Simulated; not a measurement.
GaH2OClF: several calculations on one system

## 1. Relaxation

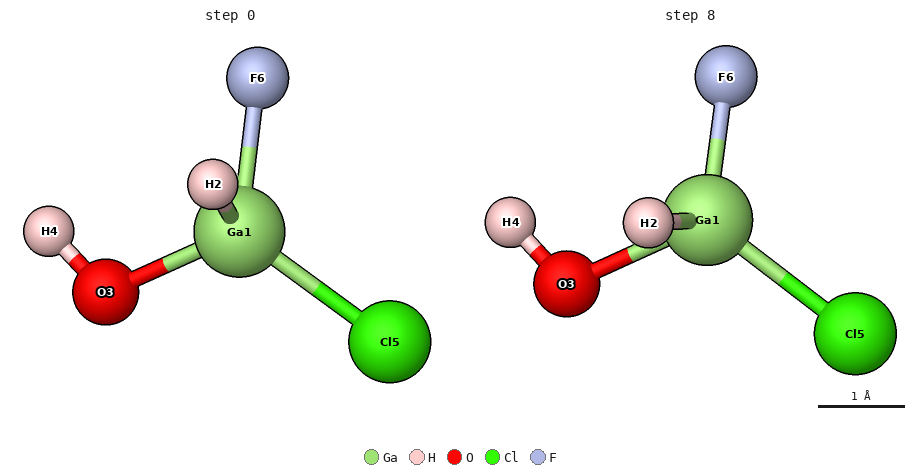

The structure of GaH2OClF (multiplicity 2) before (left) and after (right) a relaxation, at one scale.

Style: ball-and-stick. Shown at a tilt.

The run was meant to prepare an end point of a later path (reaction) calculation, from a guessed geometry; whether the relaxed structure still is that end point isn't judged here.

Theory: UKS BLYP-D4/def2-SVP. Set-up: collinear spin; force threshold 0.03 eV/Å; at most 50 steps.

### Describe what moved and what it gained.

The energy falls by 23.5 kJ/mol in 8 geometry steps. Largest force component: 1.1 eV/Å at the start, 0.022 eV/Å at the end. The atom that moves furthest after the best rigid fit is H2 (0.53 Å). Largest moves by element: H 0.53 Å, F 0.40 Å, Ga 0.16 Å, O 0.15 Å, Cl 0.13 Å. Some distances before and after: Ga1–H2 1.597 → 1.694 Å, Ga1–O3 1.833 → 1.874 Å, Ga1–F6 1.812 → 1.778 Å. Among the angles between lasting bonds that change: H2–Ga1–F6 77.3° → 111.2°, H2–Ga1–O3 107.5° → 84.4°, H2–Ga1–Cl5 113.4° → 108.2°.

## 2. Relaxation

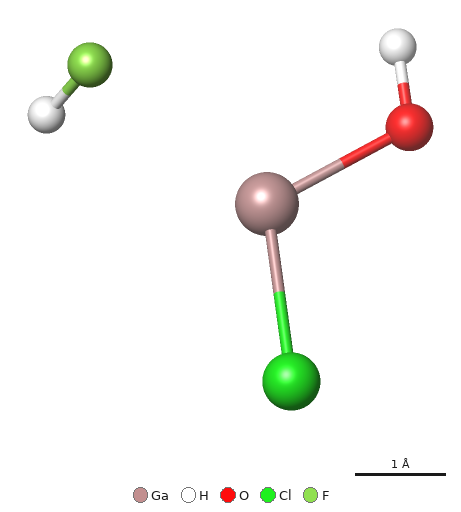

Starting structure of GaH$_{2}$OClF (multiplicity 2). Style: ball-and-stick. Shown at a tilt.

The run was meant to prepare an end point of a later path (reaction) calculation, from a guessed geometry; whether the relaxed structure still is that end point isn't judged here.

Computed with an electronic-structure code, UKS BLYP-D4/def2-SVP.

The input:
```yaml
crystal:
  periodic: [false, false, false]
  atoms:
    - { symbol: Ga, position_ang: [0.059878, 0.218777, -0.209488] }
    - { symbol: H, position_ang: [-0.177845, 0.46, 2.539137] }
    - { symbol: O, position_ang: [1.314082, -0.6407, -1.238285] }
    - { symbol: H, position_ang: [2.209386, -0.617303, -0.839211] }
    - { symbol: Cl, position_ang: [-1.99985, 0.076614, -1.03841] }
    - { symbol: F, position_ang: [0.054649, -0.449287, 2.581357] }
magnetization:
  spin_polarized: true
  initial_magnetization: 1
basis:
  gaussian: { orbitals: def2-SVP }
hamiltonian:
  xc: blyp
  dispersion: d4
relax:
  f_tol: 0.03
  max_steps: 50
output:
  orbitals: {}
```

Command:
```bash
dft run input.yaml --threads 2 --pin off --max-ram 3072MiB --backend cpu --events-out ev --progress --plain --runs-dir out
```

**Where does the relaxation end?**

H2 moves most after the best rigid fit: 1.15 Å. By element the largest moves are H 1.15 Å, Cl 1.02 Å, F 0.69 Å, Ga 0.50 Å, O 0.43 Å. Some distances before and after: Ga1–F6 2.870 → 2.358 Å, Ga1–Cl5 2.225 → 2.299 Å, H2–F6 0.939 → 0.969 Å. Bond angles that change, for instance: O3–Ga1–Cl5 113.2° → 110.6°. Over 17 accepted moves (19 points after the start) the energy falls by 8.45 kcal/mol. The largest force component goes from 0.15 to 0.021 eV/Å. The line search rejected the trial steps at points 4, 8 of the run, counted from 0. The run took 19 s on 2 threads of AMD EPYC 9R45 96-Core Processor (Zen 5) (shared host), peak memory 0.19 GiB.

The structure at the end:

```xyz
6

Ga    0.3860    0.5989   -0.2053
H    -0.7875   -0.1479    1.7698
O     1.3149   -0.8451   -0.8583
H     2.2733   -0.6600   -0.9419
Cl   -1.8526    0.1077   -0.0283
F     0.1262   -0.0055    2.0592
```

The end point in the same view:

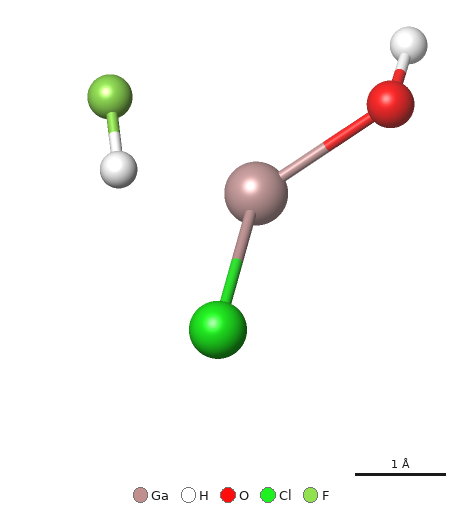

Limits of the set-up: the start holds two separate molecules, 2.8 Å apart at their closest, whose relative position is a soft coordinate.

## 3. Path

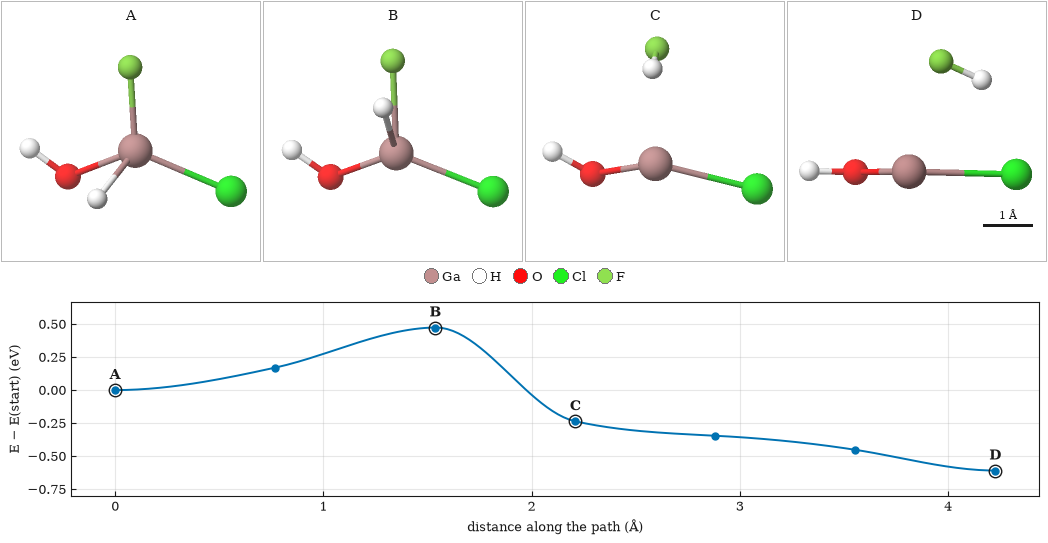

A search for the minimum-energy path of GaH₂OClF (multiplicity 2) by the nudged elastic band. Images are numbered from 0 (start) to 6 (end). Frames A to D are images 0, 2, 3, 6. Style: ball-and-stick. Shown at a tilt.

The calculation used UKS BLYP-D4/def2-SVP. Run with 5 movable images; climbing image; force threshold 0.05 eV/Å; iteration limit 60; starting path through a guess of the saddle point.

### What happens along the path, and what is the barrier?

The highest point, image 2, lies 0.47 eV above the start and 1.08 eV above the end; the end is at −0.61 eV relative to the start. Breaking: F–Ga (1.78 → 2.36 Å), Ga–H (1.69 → 2.42 Å). Forming: F–H (2.86 → 0.97 Å). The band converged in 15 iterations, with a climbing image at the top.
